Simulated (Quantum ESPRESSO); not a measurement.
# Bands of BiTeI along high-symmetry lines

A single layer of BiTeI with a hexagonal cell, 3.8 Å from its lowest to its highest nuclei, with a = 4.427 Å in the plane. The bands below were calculated in Quantum ESPRESSO with the PBE functional (a plane-wave cutoff of 1197 eV). Dots are the computed points. Zero is the top of the valence band.

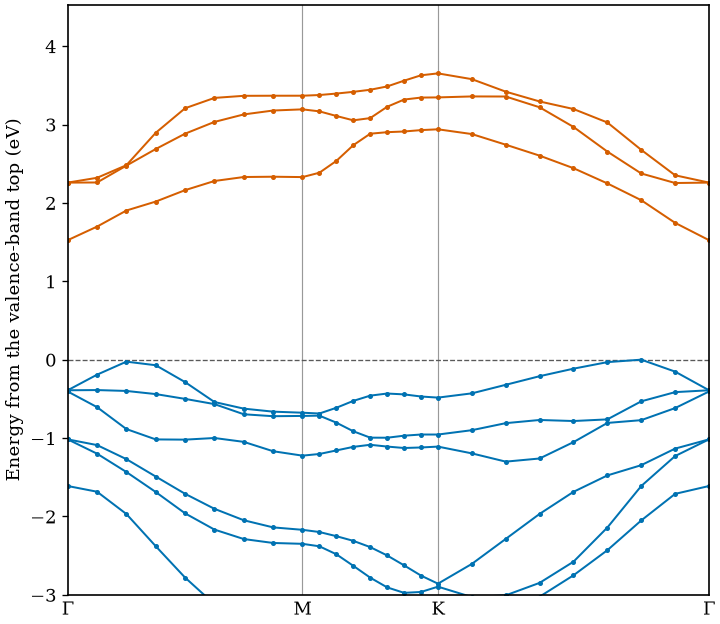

**Where on the path does the valence band peak?** Between Γ and K (about 25 % of the way from Γ).

**Where does the lowest empty state lie?** At Γ.

**Is the gap on this path direct, and how large is it?** Indirect, 1.52 eV; the smallest vertical gap is 1.89 eV.

Gaps from PBE tend to fall short of measured ones, often by a third or more. Spin–orbit coupling is left out.

Wall times in the study that this comes from, which may hold more runs than are used here (Quantum ESPRESSO's pw.x, PBE, BiTeI, 3 atoms, cutoff 88 Ry), all on 8 MPI ranks of Arm Neoverse V1, shared host:

| run | k-mesh | wall time |
| --- | --- | --- |
| SCF | 9×9×1 | 64 s |
| bands at fixed density | – | 24 s |

Each time is that of one step. Some steps read the files of earlier runs, which need not all be listed here.

[This study's Quantum ESPRESSO runs used version 7.5.]
